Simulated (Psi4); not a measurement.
# CH4F2Si (SMILES C[SiH](F)F) at wB97M-V/cc-pVDZ

What is the energy change on altering one bond length of CH4F2Si at wB97M-V/cc-pVDZ? 

The results are computed with Psi4 1.11.

3 further runs of the same task are left out: 2 that didn't finish, 1 set aside as unsound or not needed.

## (1) The system as given

The species is CH4F2Si (8 atoms), meant as a singlet with charge 0. SMILES: `C[SiH](F)F`. The shape is that of a PBE0-D4/def2-TZVP optimisation.

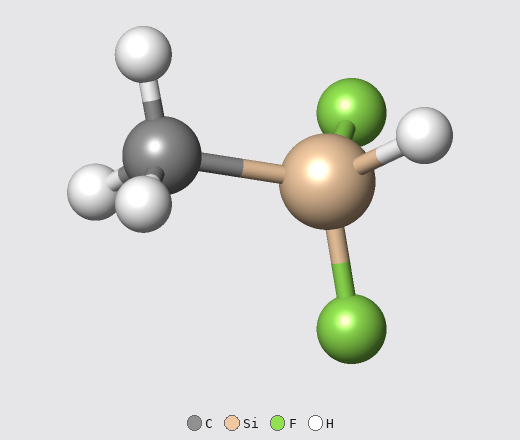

The structure, seen from a chosen angle (carbon grey, silicon light orange, fluorine green, hydrogen white).

## (2) A single-point energy at wB97M-V/cc-pVDZ

The input, run.py:

```python
import psi4

psi4.set_memory('2200 MB')
psi4.set_num_threads(1)
psi4.set_output_file('output.dat', False)

mol = psi4.geometry("""
C     -0.73151298     1.66617152    -0.33013515
Si     0.62228681    -1.46491569     0.34128454
F      3.62128217    -1.28180123     0.42840091
F     -0.06689630    -3.37108243    -1.87838777
H     -0.02532233     2.39806245    -2.12669778
H     -0.23186940     3.00655426     1.15896903
H     -2.79074754     1.55789022    -0.43728263
H     -0.22317666    -2.61859349     2.73821315
units bohr
symmetry c1
no_reorient
no_com
""")

psi4.set_options({
    'basis': 'cc-pVDZ',
    'reference': 'rks',
    'puream': True,
    'e_convergence': 1e-09,
    'd_convergence': 1e-08,
    'scf_type': 'pk',
    'dft_radial_points': 99,
    'dft_spherical_points': 590,
})

e_tot, wfn = psi4.energy('WB97M-V', molecule=mol, return_wfn=True)
print('E =', round(e_tot, 9))
```

Launch:

```
$ python run.py
```

output.dat:

```text
Psi4 1.11 release

   => Loading Basis Set <=

    Name: CC-PVDZ
    Role: ORBITAL
    Keyword: BASIS

         ---------------------------------------------------------
                                   SCF
                              RKS Reference
                        1 Threads,   2098 MiB Core
         ---------------------------------------------------------

  ==> Geometry <==

    Molecular point group: c1
    Full point group: C1

    Geometry (in Bohr), charge = 0, multiplicity = 1:

       Center              X                  Y                   Z               Mass
    ------------   -----------------  -----------------  -----------------  -----------------
         C           -0.731512980000     1.666171520000    -0.330135150000    12.000000000000
         SI           0.622286810000    -1.464915690000     0.341284540000    27.976926534650
         F            3.621282170000    -1.281801230000     0.428400910000    18.998403162730
         F           -0.066896300000    -3.371082430000    -1.878387770000    18.998403162730
         H           -0.025322330000     2.398062450000    -2.126697780000     1.007825032230
         H           -0.231869400000     3.006554260000     1.158969030000     1.007825032230
         H           -2.790747540000     1.557890220000    -0.437282630000     1.007825032230
         H           -0.223176660000    -2.618593490000     2.738213150000     1.007825032230

  Running in c1 symmetry.

  Rotational constants: A =      0.22533  B =      0.12015  C =      0.08755 [cm^-1]
  Rotational constants: A =   6755.23961  B =   3601.97329  C =   2624.62919 [MHz]
  Nuclear repulsion =  183.047944753900339

  Charge       = 0
  Multiplicity = 1
  Electrons    = 42
  Nalpha       = 21
  Nbeta        = 21

  ==> Algorithm <==

  SCF Algorithm Type is PK.
  DIIS enabled.
  MOM disabled.
  Fractional occupation disabled.
  Guess Type is SAD.
  Energy threshold   = 1.00e-09
  Density threshold  = 1.00e-08
  Integral threshold = 1.00e-12

  ==> Primary Basis <==

  Basis Set: CC-PVDZ
    Blend: CC-PVDZ
    Number of shells: 38
    Number of basis functions: 80
    Number of Cartesian functions: 84
    Spherical Harmonics?: true
    Max angular momentum: 2

  ==> DFT Potential <==

   => LibXC <=

    Version 7.1.2

   => Composite Functional: WB97M-V <=

    wB97M-V Hyb-GGA Exchange-Correlation Functional

    Deriv               =              1
    GGA                 =           TRUE
    Meta                =           TRUE

    Exchange Hybrid     =           TRUE
    MP2 Hybrid          =          FALSE

   => Exchange-Correlation Functionals <=

    1.0000   wB97M-V exchange-correlation functional

   => Exact (HF) Exchange <=

    0.8500            HF,LR [omega = 0.3000]
    0.1500               HF

   => LibXC Density Thresholds  <==

    XC_HYB_MGGA_XC_WB97M_V:  1.00E-13

   => VV10 Non-Local Parameters <=

    VV10 B              =     6.0000E+00
    VV10 C              =     1.0000E-02

   => Molecular Quadrature <=

    Radial Scheme          =       TREUTLER
    Pruning Scheme         =           NONE
    Nuclear Scheme         =       TREUTLER

    Blocking Scheme        =         OCTREE
    BS radius alpha        =              1
    Pruning alpha          =              1
    Radial Points          =             99
    Spherical Points       =            590
    Total Points           =         444259
    Total Blocks           =           3201
    Max Points             =            256
    Max Functions          =             80
    Weights Tolerance      =       1.00E-15

  ==> Integral Setup <==

  Using in-core PK algorithm.
   Calculation information:
      Number of atoms:                   8
      Number of AO shells:              38
      Number of primitives:            136
      Number of atomic orbitals:        84
      Number of basis functions:        80

      Integral cutoff                 1.00e-12
      Number of threads:                 1

  Performing in-core PK
  Using 15751260 doubles for integral storage.
  We computed 268441 shell quartets total.
  Whereas there are 274911 unique shell quartets.

  Computing range-separated integrals for PK
  We computed 268441 wK shell quartets total.
  Whereas there are 274911 wK unique shell quartets.

  ==> DiskJK: Disk-Based J/K Matrices <==

    J tasked:                  Yes
    K tasked:                  Yes
    wK tasked:                 Yes
    Omega:               3.000E-01
    Memory [MiB]:              312
    Schwarz Cutoff:          1E-12

  Cached 50.0% of DFT collocation blocks in 1.035 [GiB].

  Minimum eigenvalue in the overlap matrix is 1.3419810704E-02.
  Reciprocal condition number of the overlap matrix is 2.6605191777E-03.
    Using symmetric orthogonalization.

  ==> Pre-Iterations <==

  SCF Guess: Superposition of Atomic Densities via on-the-fly atomic UHF (no occupation information).

   -------------------------
    Irrep   Nso     Nmo
   -------------------------
     A         80      80
   -------------------------
    Total      80      80
   -------------------------

  ==> Iterations <==

                        Total Energy        Delta E     RMS |[F,P]|

   @RKS iter SAD:  -529.00200402137261   -5.29002e+02   0.00000e+00
   @RKS iter   1:  -529.56633333443608   -5.64329e-01   7.47873e-03 ADIIS/DIIS
   @RKS iter   2:  -529.62217521593789   -5.58419e-02   6.54125e-03 ADIIS/DIIS
   @RKS iter   3:  -529.72025522582101   -9.80800e-02   6.68868e-04 ADIIS/DIIS
   @RKS iter   4:  -529.72130648000677   -1.05125e-03   2.30969e-04 ADIIS/DIIS
   @RKS iter   5:  -529.72148587962397   -1.79400e-04   2.72778e-05 DIIS
   @RKS iter   6:  -529.72148984878072   -3.96916e-06   4.67699e-06 DIIS
   @RKS iter   7:  -529.72149000954005   -1.60759e-07   9.83492e-07 DIIS
   @RKS iter   8:  -529.72149001590390   -6.36385e-09   1.86752e-07 DIIS
   @RKS iter   9:  -529.72149001617606   -2.72166e-10   4.32405e-08 DIIS
   @RKS iter  10:  -529.72149001619050   -1.44382e-11   9.10352e-09 DIIS
  Energy and wave function converged.

  ==> Post-Iterations <==

   Electrons on quadrature grid:
      Ntotal   =   42.0000020547 ; deviation = 2.055e-06

    Orbital Energies [Eh]
    ---------------------

    Doubly Occupied:

       1A    -66.496255     2A    -24.910266     3A    -24.910264
       4A    -10.357378     5A     -5.516744     6A     -3.833292
       7A     -3.830925     8A     -3.827770     9A     -1.334399
      10A     -1.314845    11A     -0.840294    12A     -0.675389
      13A     -0.596346    14A     -0.584814    15A     -0.570496
      16A     -0.539456    17A     -0.523944    18A     -0.520246
      19A     -0.506506    20A     -0.491058    21A     -0.421867

    Virtual:

      22A      0.130521    23A      0.132217    24A      0.142083
      25A      0.188719    26A      0.190054    27A      0.203816
      28A      0.246566    29A      0.350775    30A      0.391687
      31A      0.430328    32A      0.440084    33A      0.458828
      34A      0.498769    35A      0.512168    36A      0.594010
      37A      0.642899    38A      0.643599    39A      0.711815
      40A      0.712561    41A      0.773444    42A      0.804382
      43A      0.889888    44A      0.928620    45A      1.146503
      46A      1.167790    47A      1.180442    48A      1.314085
      49A      1.349013    50A      1.356735    51A      1.437755
      52A      1.439368    53A      1.483896    54A      1.490944
      55A      1.547511    56A      1.574745    57A      1.688172
      58A      1.704763    59A      1.713411    60A      1.817036
      61A      1.829660    62A      1.993529    63A      2.031698
      64A      2.196625    65A      2.206722    66A      2.291272
      67A      2.390275    68A      2.491393    69A      2.529679
      70A      2.531407    71A      3.655130    72A      3.670952
      73A      3.681047    74A      3.682526    75A      3.695567
      76A      3.757969    77A      3.798554    78A      3.853013
      79A      3.980835    80A      3.989031

    Final Occupation by Irrep:
              A
    DOCC [    21 ]
    NA   [    21 ]
    NB   [    21 ]

  @RKS Final Energy:  -529.72149001619050

   => Energetics <=

    Nuclear Repulsion Energy =            183.0479447539003388
    One-Electron Energy =               -1097.7205691864769506
    Two-Electron Energy =                 420.9706336664109472
    DFT Exchange-Correlation Energy =     -36.1922987212489744
    Empirical Dispersion Energy =           0.0000000000000000
    VV10 Nonlocal Energy =                  0.1727994712242032
    Total Energy =                       -529.7214900161905007

Computation Completed

Properties will be evaluated at   0.000000,   0.000000,   0.000000 [a0]

Properties computed using the SCF density matrix

 Multipole Moments:

 ------------------------------------------------------------------------------------
     Multipole            Electronic (a.u.)      Nuclear  (a.u.)        Total (a.u.)
 ------------------------------------------------------------------------------------

 L = 1.  Multiply by 2.5417464519 to convert [e a0] to [Debye]
 Dipole X            :        -33.5532639           33.0412944           -0.5119696
 Dipole Y            :         48.6612019          -48.0438300            0.6173719
 Dipole Z            :          9.1788954           -8.9195073            0.2593881
 Magnitude           :                                                    0.8429372

 ------------------------------------------------------------------------------------

	total time  =        144 seconds =       2.40 minutes
```

The script printed:

```text
E = -529.721490016
```

Run time: 2.4 min. Hardware: 1 thread of AMD EPYC 7R43 (Zen 3), shared host; peak memory 1.5 GiB.

## (3) The distorted shape at the same level

The input, input.in:

```
memory 2200 mb

molecule molecule1 {
  0 1
  C     -0.602015     1.378759    -0.281288
  Si     0.329300    -0.775200     0.180600
  F      1.916300    -0.678300     0.226700
  F     -0.035400    -1.783900    -0.994000
  H     -0.228315     1.766059    -1.231988
  H     -0.337615     2.088059     0.506712
  H     -1.691715     1.321459    -0.337988
  H     -0.118100    -1.385700     1.449000
  symmetry c1
}

set basis cc-pVDZ
set reference rks
set puream true
set e_convergence 1e-09
set d_convergence 1e-08
set scf_type pk
set dft_radial_points 99
set dft_spherical_points 590

e = energy('wb97m-v')
```

Launch:

```
$ psi4 input.in input.out -n 1
```

input.out:

```text
Psi4 1.11 release

   => Loading Basis Set <=

    Name: CC-PVDZ
    Role: ORBITAL
    Keyword: BASIS

         ---------------------------------------------------------
                                   SCF
                              RKS Reference
                        1 Threads,   2098 MiB Core
         ---------------------------------------------------------

  ==> Geometry <==

    Molecular point group: c1
    Full point group: C1

    Geometry (in Angstrom), charge = 0, multiplicity = 1:

       Center              X                  Y                   Z               Mass
    ------------   -----------------  -----------------  -----------------  -----------------
         C           -1.032822498610     1.965319837232    -0.128717566675    12.000000000000
         SI          -0.101507498610    -0.188639162768     0.333170433325    27.976926534650
         F            1.485492501390    -0.091739162768     0.379270433325    18.998403162730
         F           -0.466207498610    -1.197339162768    -0.841429566675    18.998403162730
         H           -0.659122498610     2.352619837232    -1.079417566675     1.007825032230
         H           -0.768422498610     2.674619837232     0.659282433325     1.007825032230
         H           -2.122522498610     1.908019837232    -0.185417566675     1.007825032230
         H           -0.548907498610    -0.799139162768     1.601570433325     1.007825032230

  Running in c1 symmetry.

  Rotational constants: A =      0.22342  B =      0.14402  C =      0.09995 [cm^-1]
  Rotational constants: A =   6697.90436  B =   4317.58175  C =   2996.48535 [MHz]
  Nuclear repulsion =  171.564865258876523

  Charge       = 0
  Multiplicity = 1
  Electrons    = 42
  Nalpha       = 21
  Nbeta        = 21

  ==> Algorithm <==

  SCF Algorithm Type is PK.
  DIIS enabled.
  MOM disabled.
  Fractional occupation disabled.
  Guess Type is SAD.
  Energy threshold   = 1.00e-09
  Density threshold  = 1.00e-08
  Integral threshold = 1.00e-12

  ==> Primary Basis <==

  Basis Set: CC-PVDZ
    Blend: CC-PVDZ
    Number of shells: 38
    Number of basis functions: 80
    Number of Cartesian functions: 84
    Spherical Harmonics?: true
    Max angular momentum: 2

  ==> DFT Potential <==

   => LibXC <=

    Version 7.1.2

   => Composite Functional: WB97M-V <=

    wB97M-V Hyb-GGA Exchange-Correlation Functional

    Deriv               =              1
    GGA                 =           TRUE
    Meta                =           TRUE

    Exchange Hybrid     =           TRUE
    MP2 Hybrid          =          FALSE

   => Exchange-Correlation Functionals <=

    1.0000   wB97M-V exchange-correlation functional

   => Exact (HF) Exchange <=

    0.8500            HF,LR [omega = 0.3000]
    0.1500               HF

   => LibXC Density Thresholds  <==

    XC_HYB_MGGA_XC_WB97M_V:  1.00E-13

   => VV10 Non-Local Parameters <=

    VV10 B              =     6.0000E+00
    VV10 C              =     1.0000E-02

   => Molecular Quadrature <=

    Radial Scheme          =       TREUTLER
    Pruning Scheme         =           NONE
    Nuclear Scheme         =       TREUTLER

    Blocking Scheme        =         OCTREE
    BS radius alpha        =              1
    Pruning alpha          =              1
    Radial Points          =             99
    Spherical Points       =            590
    Total Points           =         446044
    Total Blocks           =           3220
    Max Points             =            256
    Max Functions          =             80
    Weights Tolerance      =       1.00E-15

  ==> Integral Setup <==

  Using in-core PK algorithm.
   Calculation information:
      Number of atoms:                   8
      Number of AO shells:              38
      Number of primitives:            136
      Number of atomic orbitals:        84
      Number of basis functions:        80

      Integral cutoff                 1.00e-12
      Number of threads:                 1

  Performing in-core PK
  Using 15751260 doubles for integral storage.
  We computed 256748 shell quartets total.
  Whereas there are 274911 unique shell quartets.

  Computing range-separated integrals for PK
  We computed 256748 wK shell quartets total.
  Whereas there are 274911 wK unique shell quartets.

  ==> DiskJK: Disk-Based J/K Matrices <==

    J tasked:                  Yes
    K tasked:                  Yes
    wK tasked:                 Yes
    Omega:               3.000E-01
    Memory [MiB]:              312
    Schwarz Cutoff:          1E-12

  Cached 50.0% of DFT collocation blocks in 0.969 [GiB].

  Minimum eigenvalue in the overlap matrix is 2.4174332999E-02.
  Reciprocal condition number of the overlap matrix is 5.2433704724E-03.
    Using symmetric orthogonalization.

  ==> Pre-Iterations <==

  SCF Guess: Superposition of Atomic Densities via on-the-fly atomic UHF (no occupation information).

   -------------------------
    Irrep   Nso     Nmo
   -------------------------
     A         80      80
   -------------------------
    Total      80      80
   -------------------------

  ==> Iterations <==

                        Total Energy        Delta E     RMS |[F,P]|

   @RKS iter SAD:  -528.61390185953985   -5.28614e+02   0.00000e+00
   @RKS iter   1:  -529.49659792246837   -8.82696e-01   7.50977e-03 ADIIS/DIIS
   @RKS iter   2:  -529.53079752199505   -3.41996e-02   7.18448e-03 ADIIS/DIIS
   @RKS iter   3:  -529.66590078079810   -1.35103e-01   5.06992e-04 ADIIS/DIIS
   @RKS iter   4:  -529.66652986453857   -6.29084e-04   2.87273e-04 ADIIS/DIIS
   @RKS iter   5:  -529.66680157003464   -2.71705e-04   4.25936e-05 DIIS
   @RKS iter   6:  -529.66681136588988   -9.79586e-06   6.41151e-06 DIIS
   @RKS iter   7:  -529.66681172413485   -3.58245e-07   1.15216e-06 DIIS
   @RKS iter   8:  -529.66681173467168   -1.05368e-08   2.34794e-07 DIIS
   @RKS iter   9:  -529.66681173516827   -4.96584e-10   5.26683e-08 DIIS
   @RKS iter  10:  -529.66681173519021   -2.19416e-11   1.07062e-08 DIIS
   @RKS iter  11:  -529.66681173518953    6.82121e-13   6.82533e-09 DIIS
  Energy and wave function converged.

  ==> Post-Iterations <==

   Electrons on quadrature grid:
      Ntotal   =   41.9999959067 ; deviation = -4.093e-06

    Orbital Energies [Eh]
    ---------------------

    Doubly Occupied:

       1A    -66.528937     2A    -24.924309     3A    -24.924306
       4A    -10.372879     5A     -5.543762     6A     -3.860250
       7A     -3.858069     8A     -3.855483     9A     -1.346928
      10A     -1.327434    11A     -0.798351    12A     -0.689002
      13A     -0.605373    14A     -0.591977    15A     -0.577964
      16A     -0.544530    17A     -0.530662    18A     -0.502172
      19A     -0.497720    20A     -0.493423    21A     -0.377014

    Virtual:

      22A      0.074037    23A      0.109558    24A      0.126683
      25A      0.160022    26A      0.202677    27A      0.210404
      28A      0.211681    29A      0.318141    30A      0.390057
      31A      0.423482    32A      0.436367    33A      0.437111
      34A      0.494502    35A      0.514133    36A      0.599530
      37A      0.608782    38A      0.613177    39A      0.700640
      40A      0.741747    41A      0.743170    42A      0.786004
      43A      0.792533    44A      0.881146    45A      1.071241
      46A      1.072862    47A      1.165744    48A      1.302645
      49A      1.332788    50A      1.335617    51A      1.419209
      52A      1.421693    53A      1.433861    54A      1.508056
      55A      1.519556    56A      1.549534    57A      1.579235
      58A      1.680214    59A      1.692023    60A      1.785824
      61A      1.789328    62A      1.973720    63A      2.026214
      64A      2.193486    65A      2.209102    66A      2.294031
      67A      2.385895    68A      2.480200    69A      2.520321
      70A      2.520531    71A      3.640463    72A      3.657648
      73A      3.664634    74A      3.667983    75A      3.680488
      76A      3.737883    77A      3.755694    78A      3.825693
      79A      3.958208    80A      3.965595

    Final Occupation by Irrep:
              A
    DOCC [    21 ]
    NA   [    21 ]
    NB   [    21 ]

  @RKS Final Energy:  -529.66681173518953

   => Energetics <=

    Nuclear Repulsion Energy =            171.5648652588765231
    One-Electron Energy =               -1074.4089477596835422
    Two-Electron Energy =                 409.0948455942543092
    DFT Exchange-Correlation Energy =     -36.0913870086763495
    Empirical Dispersion Energy =           0.0000000000000000
    VV10 Nonlocal Energy =                  0.1738121800394691
    Total Energy =                       -529.6668117351895262

Computation Completed

Properties will be evaluated at   0.000000,   0.000000,   0.000000 [a0]

Properties computed using the SCF density matrix

 Multipole Moments:

 ------------------------------------------------------------------------------------
     Multipole            Electronic (a.u.)      Nuclear  (a.u.)        Total (a.u.)
 ------------------------------------------------------------------------------------

 L = 1.  Multiply by 2.5417464519 to convert [e a0] to [Debye]
 Dipole X            :          4.4136052           -4.8064238           -0.3928186
 Dipole Y            :         -6.6492290            6.9643705            0.3151416
 Dipole Z            :         -1.0343344            1.3769796            0.3426451
 Magnitude           :                                                    0.6091193

 ------------------------------------------------------------------------------------

	total time  =        156 seconds =       2.60 minutes

    Psi4 run time: 0:02:36.32
```

Wall time 2.6 min (1 thread of AMD EPYC 7R43 (Zen 3), shared host); peak memory 1.4 GiB.

## (4) Results

Level: wB97M-V/cc-pVDZ.

| quantity | value |
| --- | --- |
| first shape: total energy | -529.72149 Eh |
| first shape: dipole moment | 2.14 D |
| first shape: HOMO energy | -11.48 eV |
| first shape: LUMO energy | 3.55 eV |
| first shape: HOMO–LUMO gap | 15.03 eV |
| distorted shape: total energy | -529.66681 Eh |
| distorted shape: dipole moment | 1.55 D |
| distorted shape: HOMO energy | -10.26 eV |
| distorted shape: LUMO energy | 2.01 eV |
| distorted shape: HOMO–LUMO gap | 12.27 eV |
| energy change with the C1–Si2 bond stretched from 1.840 to 2.392 Å | 1.488 eV |

With the C1–Si2 bond stretched from 1.840 to 2.392 Å the energy rises by 1.49 eV (34 kcal/mol). The first shape isn't relaxed at this level, so the change isn't measured from a minimum.
